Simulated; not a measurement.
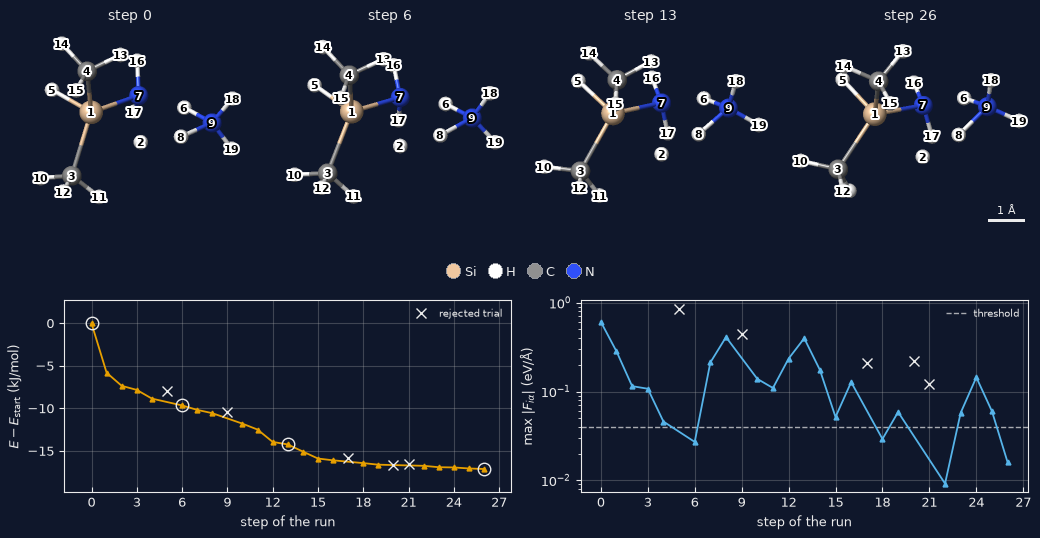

Frames of a constrained relaxation of C2H14N2Si, marked on the history of the run. Style: ball-and-stick. Shown at a tilt.

The reaction that was planned forms Si1–N7, H6–N9, H2–H8 and breaks Si1–H2, H6–N7, H8–N9 (atoms numbered from 1 in input order).

All numbers below come from RKS PBE0-D4/def2-SVP.

The input:
```yaml
crystal:
  periodic: [false, false, false]
  atoms:
    - {symbol: Si, position_ang: [-0.604300, 0.623800, 0.400300]}
    - {symbol: H, position_ang: [0.518000, -0.993600, 0.667400]}
    - {symbol: C, position_ang: [-1.999800, -0.580300, 0.878400]}
    - {symbol: C, position_ang: [0.765400, 1.435100, 1.444300]}
    - {symbol: H, position_ang: [-1.477700, 1.864900, 0.236800]}
    - {symbol: H, position_ang: [0.845400, -0.543500, -1.592900]}
    - {symbol: N, position_ang: [-0.131400, 0.500200, -1.363700]}
    - {symbol: H, position_ang: [1.159600, -1.406400, -0.261200]}
    - {symbol: N, position_ang: [1.540100, -1.425700, -1.387100]}
    - {symbol: H, position_ang: [-2.965100, -0.085300, 0.881700]}
    - {symbol: H, position_ang: [-2.058700, -1.419200, 0.193100]}
    - {symbol: H, position_ang: [-1.836400, -0.984300, 1.870100]}
    - {symbol: H, position_ang: [1.746800, 1.301900, 1.002600]}
    - {symbol: H, position_ang: [0.594300, 2.499800, 1.559900]}
    - {symbol: H, position_ang: [0.795300, 1.000900, 2.436100]}
    - {symbol: H, position_ang: [0.235300, 1.385700, -1.681800]}
    - {symbol: H, position_ang: [-0.951600, 0.311100, -1.921300]}
    - {symbol: H, position_ang: [2.523500, -1.211100, -1.480100]}
    - {symbol: H, position_ang: [1.301400, -2.273900, -1.882500]}
basis:
  gaussian: {orbitals: def2-SVP}
hamiltonian: {xc: pbe0, dispersion: d4}
relax: {f_tol: 0.04, max_steps: 150, escape_saddle: false, constraints: [{distance: [0, 6]}, {distance: [5, 8]}, {distance: [1, 7]}, {distance: [0, 1]}, {distance: [5, 6]}, {distance: [7, 8]}]}
```

Launched with:
```bash
dft run in.yaml --threads 5 --pin off --events-out ev --progress --plain --max-ram 66560MiB --backend cpu
```

Q: What happens along the run?

A: Over 21 accepted moves (26 points after the start) the energy falls by 17.1 kJ/mol. The largest force component left free by the constraints goes from 0.61 to 0.016 eV/Å. The line search rejected the trial steps at points 5, 9, 17, 20, 21 of the run, counted from 0. The forces were under the threshold at step 6 (counted from 0), but the run went on from there. The atom that moves furthest after the best rigid fit is H15 (1.04 Å). By element the largest moves are H 1.04 Å, N 0.57 Å, C 0.43 Å, Si 0.19 Å. Some distances before and after: C3–H10 1.085 → 1.102 Å, Si1–C3 1.904 → 1.887 Å, Si1–H5 1.526 → 1.540 Å, N7–H16 1.010 → 1.021 Å. Among the angles between lasting bonds that change: C3–Si1–C4 131.2° → 118.9°, C3–Si1–N7 112.9° → 120.1°, C4–Si1–N7 111.8° → 116.3°. Among other motions, groups turn about Si1–N7 by about 55°, Si1–C4 by about 45°, Si1–C3 by about 25°. The run took roughly 4 core-minutes on a shared host. From step 0 to 6: H16 moves most (0.34 Å), energy −9.65 kJ/mol. From step 6 to 13: H18 moves most (0.59 Å), energy −4.58 kJ/mol. From step 13 to 26: H atoms move most (0.43 Å), energy −2.88 kJ/mol.

| step | E − E(0), kJ/mol | largest force component, eV/Å | note |
| --- | --- | --- | --- |
| 0 | 0.00 | 0.6094 |  |
| 1 | -5.81 | 0.2831 |  |
| 2 | -7.35 | 0.1149 |  |
| 3 | -7.83 | 0.1075 |  |
| 4 | -8.85 | 0.0459 |  |
| 5 | -7.97 | 0.8559 | rejected |
| 6 | -9.65 | 0.0271 |  |
| 7 | -10.17 | 0.2125 |  |
| 8 | -10.56 | 0.4100 |  |
| 9 | -10.41 | 0.4418 | rejected |
| 10 | -11.79 | 0.1388 |  |
| 11 | -12.48 | 0.1095 |  |
| 12 | -13.93 | 0.2346 |  |
| 13 | -14.23 | 0.3974 |  |
| 14 | -15.06 | 0.1752 |  |
| 15 | -15.89 | 0.0516 |  |
| 16 | -16.10 | 0.1276 |  |
| 17 | -15.80 | 0.2079 | rejected |
| 18 | -16.42 | 0.0292 |  |
| 19 | -16.61 | 0.0587 |  |
| 20 | -16.59 | 0.2197 | rejected |
| 21 | -16.57 | 0.1204 | rejected |
| 22 | -16.74 | 0.0092 |  |
| 23 | -16.90 | 0.0576 |  |
| 24 | -16.93 | 0.1445 |  |
| 25 | -17.05 | 0.0598 |  |
| 26 | -17.12 | 0.0159 |  |

Hardware used: 5 threads of AMD EPYC 7R13. The machine was shared with other jobs. The program was a development build.
